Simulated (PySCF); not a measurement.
# C₅H₈OSi₂ (SMILES C#CC1([SiH2]O[SiH3])C=C1): what the fields show

```yaml
atoms:
  - { symbol: C, position_ang: [-3.3153, 0.6198, -1.5544] }
  - { symbol: C, position_ang: [-2.2955, 0.4227, -0.9550] }
  - { symbol: C, position_ang: [-1.0646, 0.1936, -0.2607] }
  - { symbol: Si, position_ang: [0.5245, 0.3169, -1.2870] }
  - { symbol: O, position_ang: [1.7614, 0.0774, -0.2658] }
  - { symbol: Si, position_ang: [2.7097, 0.1359, 1.0424] }
  - { symbol: C, position_ang: [-1.1119, -0.7307, 0.9490] }
  - { symbol: C, position_ang: [-1.0331, 0.5294, 1.2256] }
  - { symbol: H, position_ang: [-4.2101, 0.7936, -2.0741] }
  - { symbol: H, position_ang: [0.6341, -0.7610, -2.2676] }
  - { symbol: H, position_ang: [0.6786, 1.6501, -1.8671] }
  - { symbol: H, position_ang: [1.9892, -0.4897, 2.1516] }
  - { symbol: H, position_ang: [2.9936, 1.5422, 1.3253] }
  - { symbol: H, position_ang: [3.9077, -0.6085, 0.6657] }
  - { symbol: H, position_ang: [-1.1817, -1.7482, 1.2426] }
  - { symbol: H, position_ang: [-0.9942, 1.3330, 1.9180] }
```

Geometry: GFN2-xTB.

Level of theory: PBE0/pcSseg-1, SCF density, gas phase, non-relativistic in PySCF 2.14.0.

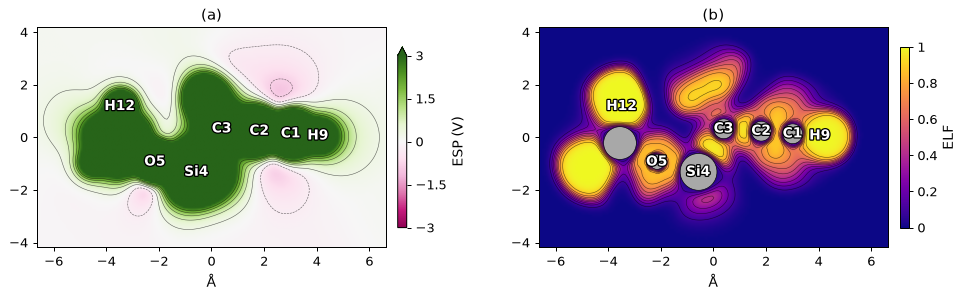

Figure 1. (a) electrostatic potential; (b) ELF on the plane of atoms C3, Si4 and O5. Grey discs cover the atomic cores in the ELF map.

**Read the bonding off the picture.**

The section cuts through C, Si, O and H sites.
C–C (1.20 Å): the ELF peaks at about 0.85 between the atoms; a multiple bond.
Si–O (1.62 Å): the ELF peaks at about 0.85 between the atoms, as expected for a short, strongly polar bond.
C–Si (1.90 Å): the ELF peaks at about 0.95 between the atoms: a covalent bond.
C–H (1.05 Å): the ELF climbs to about 1 towards the hydrogen, as it does in any bond to H; an ordinary covalent bond to hydrogen.
In this plane, outside the dense part of the molecule, the potential is most negative (−1.0 V) near C1.

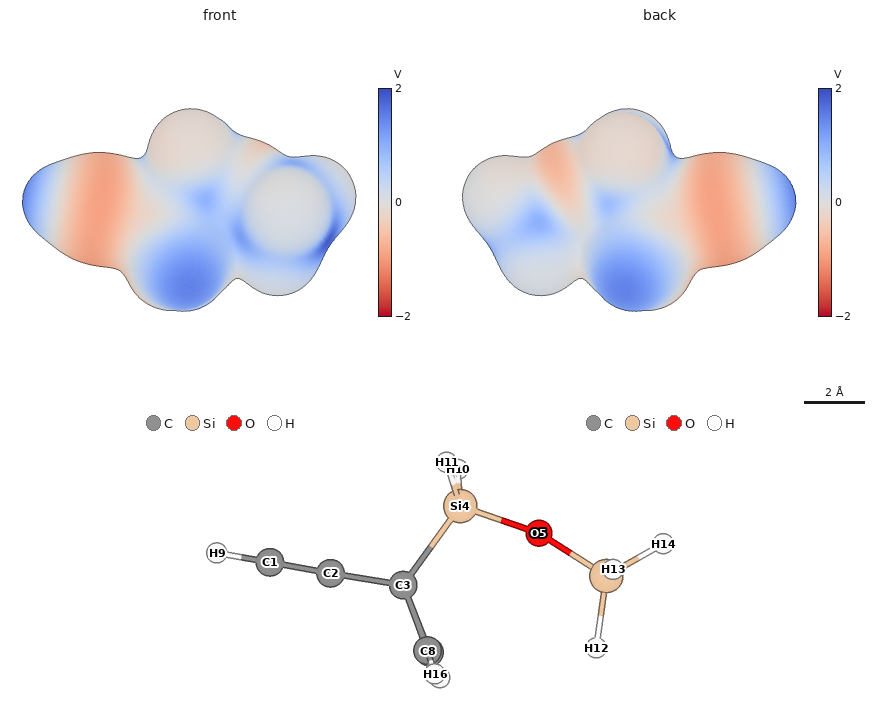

Figure 2. The molecular electrostatic potential painted on the density surface at 0.002 e/bohr³, seen from the front and from behind; the colour scale runs from red (negative) to blue (positive). The bare structure is drawn below in the same view.

**Which sites attract a positive test charge, and which a negative one?**

A positive charge is drawn to the negative regions and a negative charge to the positive ones. The most negative region (about −0.9 V) lies over C1 and C2, the most positive (about +1.6 V) over Si6.

**What dipole moment does the calculation give?**

Its dipole moment is 1.50 D.

Timing: the PBE0/pcSseg-1 NMR shielding run behind this (16 atoms in its input) took 1.9 min on one thread of Intel Xeon at 2.7 GHz, with a peak memory of 0.84 GiB. The host was shared, so the time is rough.
